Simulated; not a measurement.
C₂H₉AlFN

```xyz
14

Al   -0.4598    0.1140    0.2965
N     0.4974    1.1599   -1.2358
C    -1.0451   -1.5409   -0.5897
F    -1.6693    1.3346    0.4186
H     1.4415    1.4780   -1.0099
C     0.8693    0.1232    1.7453
H     0.5348    0.6678   -2.1301
H    -0.0891    1.9900   -1.3607
H    -0.1929   -2.1508   -0.9410
H    -1.6218   -2.1830    0.0986
H    -1.6963   -1.3478   -1.4601
H     1.7784   -0.4477    1.4831
H     1.1866    1.1435    2.0229
H     0.4661   -0.3407    2.6622
```

Computed with RKS CAM-B3LYP-D4/cc-pVDZ.

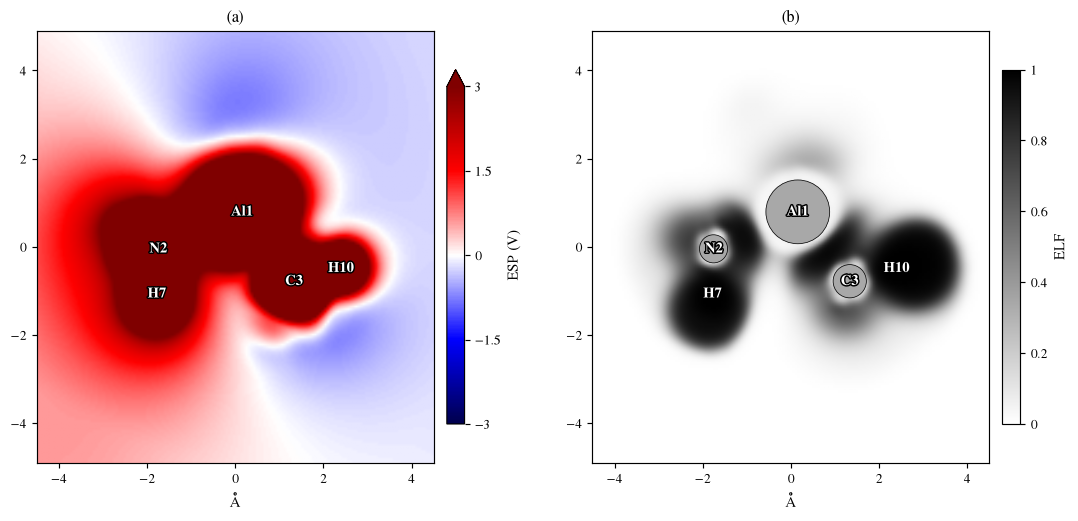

Figure 1. (a) molecular electrostatic potential; (b) ELF on the plane of atoms N2, Al1 and C3. Grey discs cover the atomic cores in the ELF map.

Question: Interpret the plot.

Answer: The plane passes through Al, N, C and H nuclei. C–Al (1.97 Å): the ELF peaks at about 0.95 between the atoms, as expected for a shared but strongly polarised pair. Al–N (2.09 Å): the ELF peaks at about 0.95 in the valence shell of N, 0.7 Å from its nucleus, and is about 0.70 at the midpoint. N–H (1.02 Å): the ELF climbs to about 1 towards the hydrogen, as it does in any bond to H; a covalent bond by its length. C–H (1.10 Å): the ELF climbs to about 1 towards the hydrogen: a covalent bond by its length. In this plane, outside the dense part of the molecule, the potential is most negative (−0.8 V) near C3 and C6, which lies off the plane.

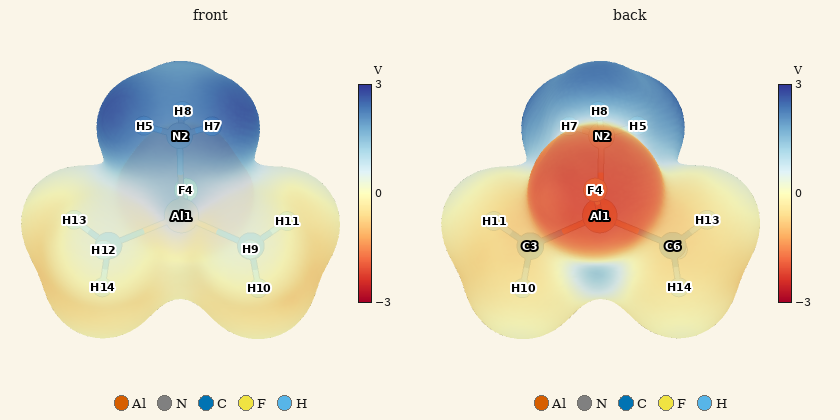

Figure 2. The molecular electrostatic potential painted on the density surface at 0.002 e/bohr³, seen from the front and from behind; red is negative and blue positive.

Question: Where is the surface potential most negative and most positive?

Answer: The most negative region (about −2.1 V, or −48 kcal/mol for a unit charge) lies over F4, the most positive (about +2.6 V, or +60 kcal/mol for a unit charge) over H5 and H7.

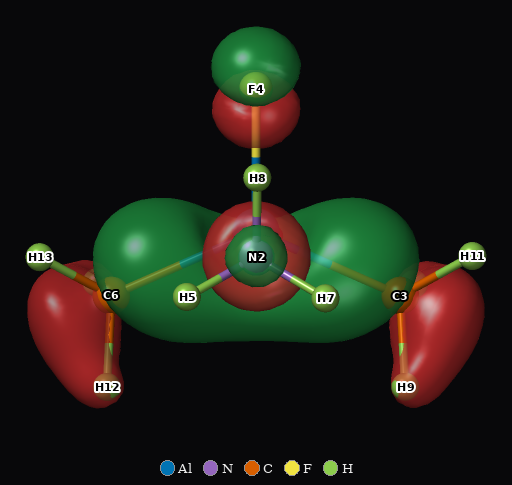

Figure 3. The HOMO−1 at ±0.15 Å⁻³ᐟ² (green and red are the two phases), seen from one side.

Question: What is the character of this orbital?

Answer: Its weight (Hirshfeld) is mainly on C3 (about 20 %), C6 (about 20 %), Al1 (about 20 %), F4 (about 10 %) and N2 (about 10 %). Its energy is −9.62 eV.

Run time: the CAM-B3LYP-D4/cc-pVDZ relaxation behind this (14 atoms in its input) needed 50 s of wall time on 4 threads of Arm Neoverse N1, with a peak memory of 0.34 GiB. The command was `dft run input.yaml --threads 4 --pin off --max-ram 5120MiB --backend cpu --events-out ev --progress --plain --runs-dir out`. The host was shared, so the time is rough. The program was a development build.
